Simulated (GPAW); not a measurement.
# Work function of VGe2As4 monolayer at several levels, part 2 of 3

Aim: the work function of both faces of VGe2As4 monolayer, and its spread over functionals and bases.

GPAW 26.7.0; GPAW, PAW setups; layer in a repeated cell with vacuum, relaxation of atoms and in-plane cell (the session's first sound run).

So far, upper work function (eV): step 3 (the slab's potential) 4.98.

**4. Self-consistent run: xc = "revPBE"**

Level of this step: GPAW, PAW setups; slab in vacuum (GPAW).

The same geometry under revPBE, to see how far the functional moves the levels against the vacuum.

The input, run.py:

```python
import json
import numpy as np
from ase import Atoms
from gpaw import GPAW, PW

slab = Atoms(
    ['As', 'Ge', 'As', 'V', 'As', 'Ge', 'As'],
    positions=[
        [-0.00000, 0.00000, 9.00000],
        [-0.00000, 2.14635, 10.17610],
        [-0.00000, 2.14635, 12.64435],
        [0.00000, -0.00000, 14.04805],
        [-0.00000, 2.14635, 15.45175],
        [-0.00000, 2.14635, 17.91999],
        [0.00000, -0.00000, 19.09609]],
    cell=[[3.71759, -0.0, 0.0], [-1.85879, 3.21952, 0.0], [0.0, 0.0, 28.0961]],
    pbc=[True, True, False],
    magmoms=[0.0, 0.0, 0.0, 1.0, 0.0, 0.0, 0.0])

slab.calc = GPAW(mode=PW(400), xc='revPBE', kpts={'size': (9, 9, 1), 'gamma': True},
                 occupations={'name': 'fermi-dirac', 'width': 0.05}, nbands='200%',
                 convergence={'density': 1e-05}, maxiter=200,
                 poissonsolver={'dipolelayer': 'xy'},
                 symmetry={'tolerance': 1e-3}, txt='slab.txt')
result = {}
energy = slab.get_potential_energy()
fermi = slab.calc.get_fermi_level()
v = slab.calc.get_electrostatic_potential().mean((0, 1)) - fermi
n = slab.calc.get_pseudo_density().mean((0, 1))
L = slab.cell[2, 2]
z = np.arange(len(v)) * L / len(v)
low, high = slab.positions[:, 2].min(), slab.positions[:, 2].max()
below, above = np.interp([low - 6.8, high + 6.8], z, v)
slopes = [np.interp(x, z, np.gradient(v, z)) for x in (low - 6.8, high + 6.8)]
eps = np.array([[slab.calc.get_eigenvalues(k, s) for k in range(len(slab.calc.get_ibz_k_points()))]
                for s in range(slab.calc.get_number_of_spins())]) - fermi
top, bottom = eps[eps < 0].max(), eps[eps > 0].min()
dipole = slab.get_dipole_moment()[2]
print(f'energy {energy:.4f} eV, Fermi level {fermi:.4f} eV, dipole {dipole:.5f} e A')
print(f'potential 6.8 A off the faces, from the Fermi level: lower {below:.4f} eV, upper {above:.4f} eV')
print(f'slope of the potential there: lower {slopes[0]:.5f}, upper {slopes[1]:.5f} eV/A')
print(f'nearest levels on the mesh: {top:.4f} and {bottom:.4f} eV')
print('magnetic moment', round(slab.get_magnetic_moment(), 3))
result.update(energy=energy, fermi=fermi, dipole=dipole, below=below, above=above, slopes=slopes, edges=[top, bottom],
              z=z.tolist(), v=v.tolist(), n=n.tolist(), positions=slab.positions.tolist(),
              forces=slab.get_forces(apply_constraint=False).tolist(), moments=slab.get_magnetic_moments().tolist())
json.dump(result, open('result.json', 'w'))
```

Started as:

```
$ OMP_NUM_THREADS=1 OPENBLAS_NUM_THREADS=1 python run.py
```

The log of the run:

```text
energy -34.6043 eV, Fermi level -0.0186 eV, dipole 0.00152 e A
potential 6.8 A off the faces, from the Fermi level: lower 4.8833 eV, upper 4.8852 eV
slope of the potential there: lower -0.00016, upper 0.00016 eV/A
nearest levels on the mesh: -0.0429 and 0.0601 eV
magnetic moment 0.979
```

Elapsed: 3.5 min, on 1 thread of Arm Neoverse V1, shared host; peak memory 0.37 GiB.

Numbers from this step:

| Property | Result |
| --- | --- |
| dipole along the normal | 0.001517 e·Å |
| levels nearest the Fermi level on the mesh | -0.04285, 0.06013 eV from the Fermi level |
| upper work function | 4.885 eV |
| lower work function | 4.883 eV |
| site moments | 6.43e-4, 0.006955, -0.05652, 0.9395, -0.05652, 0.006955, 6.43e-4 μB |
| sum of the site moments | 0.8417 μB |

The electrostatic potential energy of an electron (without an applied field's), less the Fermi level, planar mean oscillates, so the rows of the table below give means over windows of 1.87 Å about each position, cut where the curve ends. Its maxima inside the range that stand out by 2 % of the span (Å: eV): 9.6: -8.68, 11.4: 2.27, 13.3: -4.96, 14.8: -4.96, 16.6: 2.27, 18.5: -8.68. Its minima: 9.1: -13.6, 10.1: -13.0, 12.7: -12.2, 14.0: -10.5, 15.4: -12.2, 18.0: -13.0, 19.0: -13.6.

Electrostatic potential energy of an electron (without an applied field's), less the Fermi level, planar mean against z; means over each step:

```
z (Å)  electrostatic potential energy of an electron (without an applied field's), less the Fermi level, planar mean (eV)
 0.94                                                                                                                4.88
 2.81                                                                                                                4.88
 4.68                                                                                                                4.88
 6.54                                                                                                                4.77
 8.42                                                                                                               -3.96
10.29                                                                                                               -7.29
12.16                                                                                                               -4.40
14.03                                                                                                               -7.12
15.90                                                                                                               -4.60
17.77                                                                                                               -6.99
19.64                                                                                                               -4.32
21.50                                                                                                                4.76
23.38                                                                                                                4.88
25.25                                                                                                                4.89
27.11                                                                                                                4.89
```

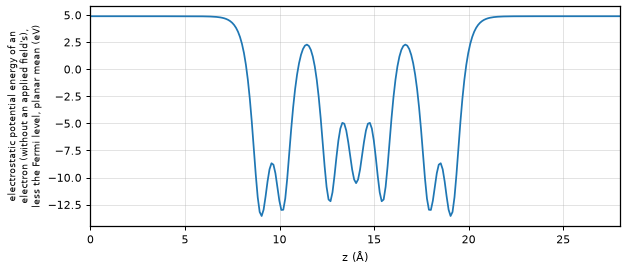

Electrostatic potential energy of an electron (without an applied field's), less the Fermi level, planar mean, plotted against z.

The pseudo valence density, planar mean oscillates, so the rows of the table below give means over windows of 1.04 Å about each position, cut where the curve ends. Its maxima inside the range that stand out by 2 % of the span (Å: e/Å³): 8.5: 0.246, 9.6: 0.413, 10.6: 0.219, 12.3: 0.236, 14.2: 1.21, 15.8: 0.236, 17.5: 0.219, 18.5: 0.413, 19.6: 0.246. Its minima: 8.9: 0.168, 10.2: 0.0579, 11.4: 0.113, 12.7: 0.174, 15.4: 0.174, 16.6: 0.113, 17.9: 0.0579, 19.1: 0.168.

Pseudo valence density, planar mean against z; means over each step:

```
z (Å)  pseudo valence density, planar mean (e/Å³)
 4.68                                      1.6e-5
 5.72                                      2.7e-4
 6.76                                     0.00476
 7.80                                      0.0767
 8.84                                       0.228
 9.88                                       0.257
10.92                                       0.156
11.96                                       0.181
13.00                                       0.292
14.04                                       0.895
15.08                                       0.297
16.12                                       0.182
17.16                                       0.156
18.20                                       0.254
19.24                                       0.231
20.28                                      0.0796
21.32                                     0.00502
22.36                                      2.8e-4
23.40                                      1.7e-5
```

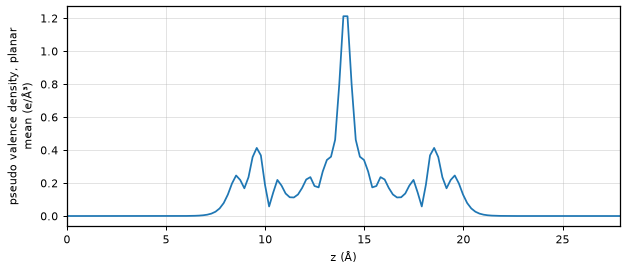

Pseudo valence density, planar mean against z.

Force by atom:

```
atom  x (eV/Å)  y (eV/Å)  z (eV/Å)   size
 As1     0.000     0.000    -0.108  0.108
 Ge2     0.000     0.000     0.007  0.007
 As3     0.000     0.000    -0.064  0.064
  V4     0.000     0.000     0.000  0.000
 As5     0.000     0.000     0.064  0.064
 Ge6     0.000     0.000    -0.007  0.007
 As7     0.000     0.000     0.108  0.108
```

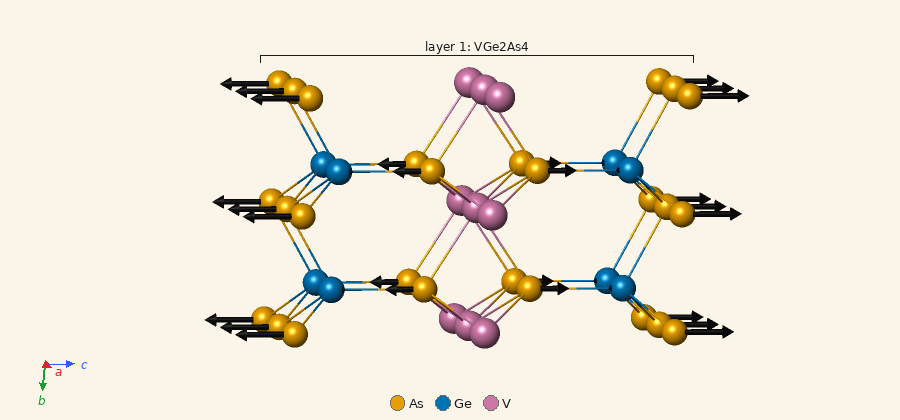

Force as arrows, the longest 0.108 eV/Å. Bonds to atoms that aren't drawn are left out. 2×2×1 cells are drawn. Some periodic images of atoms are drawn too.

The upper face's work function is 4.885 eV, against 4.985 eV in the first plane-wave PBE run at this geometry.

**5. Self-consistent run: xc = "RPBE"**

The same geometry under RPBE, to see how far the functional moves the levels against the vacuum.

Changes to run.py since step 4:

```diff
@@ -19,3 +19,3 @@
 
-slab.calc = GPAW(mode=PW(400), xc='revPBE', kpts={'size': (9, 9, 1), 'gamma': True},
+slab.calc = GPAW(mode=PW(400), xc='RPBE', kpts={'size': (9, 9, 1), 'gamma': True},
                  occupations={'name': 'fermi-dirac', 'width': 0.05}, nbands='200%',
```

The log of the run:

```text
energy -34.2419 eV, Fermi level -0.0034 eV, dipole 0.00152 e A
potential 6.8 A off the faces, from the Fermi level: lower 4.8825 eV, upper 4.8845 eV
slope of the potential there: lower -0.00016, upper 0.00016 eV/A
nearest levels on the mesh: -0.0515 and 0.0531 eV
magnetic moment 0.985
```

Wall time 3.4 min (1 thread); peak memory 0.36 GiB.

This step gave:

```yaml
dipole_along_the_normal: 0.001515 e·Å
levels_nearest_the_fermi_level_on_the_mesh: -0.05151, 0.05309 eV from the Fermi level
site_moments: 5.77e-4, 0.007072, -0.05830, 0.9498, -0.05830, 0.007072, 5.77e-4 μB
sum_of_the_site_moments: 0.8485 μB
```

The electrostatic potential energy of an electron (without an applied field's), less the Fermi level, planar mean oscillates, so the rows of the table below give means over windows of 1.87 Å about each position, cut where the curve ends. Its maxima inside the range that stand out by 2 % of the span (Å: eV): 9.6: -8.72, 11.4: 2.23, 13.3: -4.99, 14.8: -4.99, 16.6: 2.23, 18.5: -8.71. Its minima: 9.1: -13.6, 10.1: -13.0, 12.7: -12.2, 14.0: -10.6, 15.4: -12.2, 18.0: -13.0, 19.0: -13.6.

Electrostatic potential energy of an electron (without an applied field's), less the Fermi level, planar mean against z; means over each step:

```
z (Å)  electrostatic potential energy of an electron (without an applied field's), less the Fermi level, planar mean (eV)
 0.94                                                                                                                4.88
 2.81                                                                                                                4.88
 4.68                                                                                                                4.88
 6.54                                                                                                                4.77
 8.42                                                                                                               -3.99
10.29                                                                                                               -7.32
12.16                                                                                                               -4.43
14.03                                                                                                               -7.15
15.90                                                                                                               -4.64
17.77                                                                                                               -7.02
19.64                                                                                                               -4.34
21.50                                                                                                                4.75
23.38                                                                                                                4.88
25.25                                                                                                                4.88
27.11                                                                                                                4.88
```

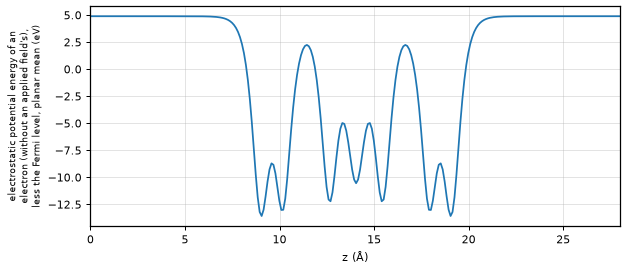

Electrostatic potential energy of an electron (without an applied field's), less the Fermi level, planar mean against z.

The upper face's work function is 4.885 eV, against 4.985 eV in the first plane-wave PBE run at this geometry.

**6. Self-consistent run: xc = "vdW-DF2"**

The same geometry under vdW-DF2, to see how far the functional moves the levels against the vacuum (the van der Waals functionals take revPBE setups).

Changes to run.py since step 5:

```diff
@@ -19,3 +19,3 @@
 
-slab.calc = GPAW(mode=PW(400), xc='RPBE', kpts={'size': (9, 9, 1), 'gamma': True},
+slab.calc = GPAW(mode=PW(400), xc='vdW-DF2', kpts={'size': (9, 9, 1), 'gamma': True},
                  occupations={'name': 'fermi-dirac', 'width': 0.05}, nbands='200%',
```

The log of the run:

```text
energy -459.7215 eV, Fermi level -0.2327 eV, dipole 0.00152 e A
potential 6.8 A off the faces, from the Fermi level: lower 5.2894 eV, upper 5.2914 eV
slope of the potential there: lower -0.00038, upper 0.00038 eV/A
nearest levels on the mesh: -0.0367 and 0.0419 eV
magnetic moment 0.953
```

The job ended after 4 min (1 thread; peak memory 0.59 GiB).

Numbers from this step:

```yaml
dipole_along_the_normal: 0.001518 e·Å
levels_nearest_the_fermi_level_on_the_mesh: -0.03669, 0.04190 eV from the Fermi level
upper_work_function: 5.291 eV
lower_work_function: 5.289 eV
site_moments: 0.002010, 0.006483, -0.04258, 0.8815, -0.04258, 0.006483, 0.002010 μB
sum_of_the_site_moments: 0.8133 μB
```

The upper face's work function is 5.291 eV, against 4.985 eV in the first plane-wave PBE run at this geometry.

**7. OptPBE vdW: xc = "optPBE-vdW"**

The same geometry under optPBE-vdW, to see how far the functional moves the levels against the vacuum (the van der Waals functionals take revPBE setups).

Changes to run.py since step 6:

```diff
@@ -19,3 +19,3 @@
 
-slab.calc = GPAW(mode=PW(400), xc='vdW-DF2', kpts={'size': (9, 9, 1), 'gamma': True},
+slab.calc = GPAW(mode=PW(400), xc='optPBE-vdW', kpts={'size': (9, 9, 1), 'gamma': True},
                  occupations={'name': 'fermi-dirac', 'width': 0.05}, nbands='200%',
```

The log of the run:

```text
energy -113.8533 eV, Fermi level -0.2144 eV, dipole 0.00152 e A
potential 6.8 A off the faces, from the Fermi level: lower 5.1701 eV, upper 5.1721 eV
slope of the potential there: lower -0.00016, upper 0.00016 eV/A
nearest levels on the mesh: -0.0169 and 0.0261 eV
magnetic moment 0.945
```

Run time: 4 min. Hardware: 1 thread; peak memory 0.59 GiB.

This step gave:

```
levels nearest the Fermi level on the mesh : -0.01691, 0.02611 eV from the Fermi level
upper work function                        : 5.172 eV
lower work function                        : 5.170 eV
site moments                               : 6.11e-4, 0.006355, -0.05015, 0.9005, -0.05015, 0.006355, 6.11e-4 μB
sum of the site moments                    : 0.8141 μB
```

The upper face's work function is 5.172 eV, against 4.985 eV in the first plane-wave PBE run at this geometry.

**8. Self-consistent run: xc = "LDA"**

The same geometry under LDA, to see how far the functional moves the levels against the vacuum.

Changes to run.py since step 7:

```diff
@@ -19,3 +19,3 @@
 
-slab.calc = GPAW(mode=PW(400), xc='optPBE-vdW', kpts={'size': (9, 9, 1), 'gamma': True},
+slab.calc = GPAW(mode=PW(400), xc='LDA', kpts={'size': (9, 9, 1), 'gamma': True},
                  occupations={'name': 'fermi-dirac', 'width': 0.05}, nbands='200%',
```

The log of the run:

```text
energy -41.3938 eV, Fermi level -0.4055 eV, dipole 0.00154 e A
potential 6.8 A off the faces, from the Fermi level: lower 5.2346 eV, upper 5.2366 eV
slope of the potential there: lower -0.00016, upper 0.00016 eV/A
nearest levels on the mesh: -0.0578 and 0.0593 eV
magnetic moment 0.8
```

Run time: 3.2 min. Hardware: 1 thread; peak memory 0.35 GiB.

Numbers from this step:

- dipole along the normal: 0.001538 e·Å
- levels nearest the Fermi level on the mesh: -0.05777, 0.05929 eV from the Fermi level
- upper work function: 5.237 eV
- lower work function: 5.235 eV
- site moments: 7.15e-5, 0.004354, -0.03496, 0.7453, -0.03496, 0.004354, 7.15e-5 μB
- sum of the site moments: 0.6842 μB

The electrostatic potential energy of an electron (without an applied field's), less the Fermi level, planar mean oscillates, so the rows of the table below give means over windows of 1.87 Å about each position, cut where the curve ends. Its maxima inside the range that stand out by 2 % of the span (Å: eV): 9.6: -8.24, 11.4: 2.70, 13.3: -4.51, 14.8: -4.51, 16.6: 2.70, 18.5: -8.24. Its minima: 9.1: -13.1, 10.1: -12.6, 12.7: -11.8, 14.0: -10.1, 15.4: -11.8, 18.0: -12.6, 19.0: -13.1.

The electrostatic potential energy of an electron (without an applied field's), less the Fermi level, planar mean by z; means over each step:

```
z (Å)  electrostatic potential energy of an electron (without an applied field's), less the Fermi level, planar mean (eV)
 0.94                                                                                                                5.23
 2.81                                                                                                                5.23
 4.68                                                                                                                5.23
 6.54                                                                                                                5.12
 8.42                                                                                                               -3.58
10.29                                                                                                               -6.83
12.16                                                                                                               -3.97
14.03                                                                                                               -6.66
15.90                                                                                                               -4.18
17.77                                                                                                               -6.53
19.64                                                                                                               -3.93
21.50                                                                                                                5.11
23.38                                                                                                                5.24
25.25                                                                                                                5.24
27.11                                                                                                                5.24
```

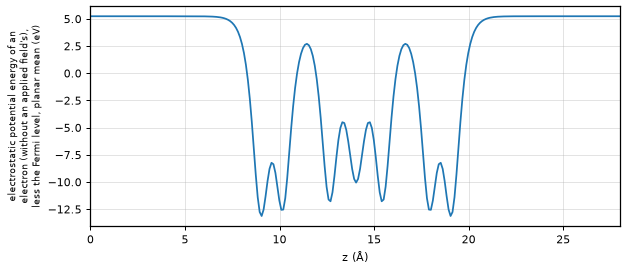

Electrostatic potential energy of an electron (without an applied field's), less the Fermi level, planar mean against z.

The upper face's work function is 5.237 eV, against 4.985 eV in the first plane-wave PBE run at this geometry.

**9. Real-space grid: mode = "fd"**

A real-space grid is a second complete basis, so it checks the plane-wave result.

Changes to run.py since step 8:

```diff
@@ -3,3 +3,3 @@
 from ase import Atoms
-from gpaw import GPAW, PW
+from gpaw import GPAW
 
@@ -19,3 +19,3 @@
 
-slab.calc = GPAW(mode=PW(400), xc='LDA', kpts={'size': (9, 9, 1), 'gamma': True},
+slab.calc = GPAW(mode='fd', h=0.18, xc='PBE', kpts={'size': (9, 9, 1), 'gamma': True},
                  occupations={'name': 'fermi-dirac', 'width': 0.05}, nbands='200%',
```

The log of the run:

```text
energy -36.6573 eV, Fermi level -4.9837 eV, dipole -0.00009 e A
potential 6.8 A off the faces, from the Fermi level: lower 4.9827 eV, upper 4.9847 eV
slope of the potential there: lower -0.00000, upper 0.00000 eV/A
nearest levels on the mesh: -0.0198 and 0.0297 eV
magnetic moment 0.955
```

Run time: 8.2 min. Hardware: 1 thread; peak memory 1 GiB.

This step gave:

```
dipole along the normal                    : -9.31e-5 e·Å
levels nearest the Fermi level on the mesh : -0.01980, 0.02974 eV from the Fermi level
upper work function                        : 4.985 eV
lower work function                        : 4.983 eV
site moments                               : 8.18e-4, 0.006518, -0.05129, 0.9068, -0.05129, 0.006518, 8.18e-4 μB
sum of the site moments                    : 0.8189 μB
```

The upper face's work function is 4.985 eV, against 4.985 eV in the first plane-wave PBE run at this geometry.

(Part 2 of 3 ends here.)

[Logs are printed without paths, hosts, clocks, repeated set-up lines and the standing remarks that a program may print on its own settings, such as how far it seeks lower states.]

[Hosts, paths, dates, database ids (printed as entryN), source tags and the programs' standing remarks are cut or masked in the printed files.]
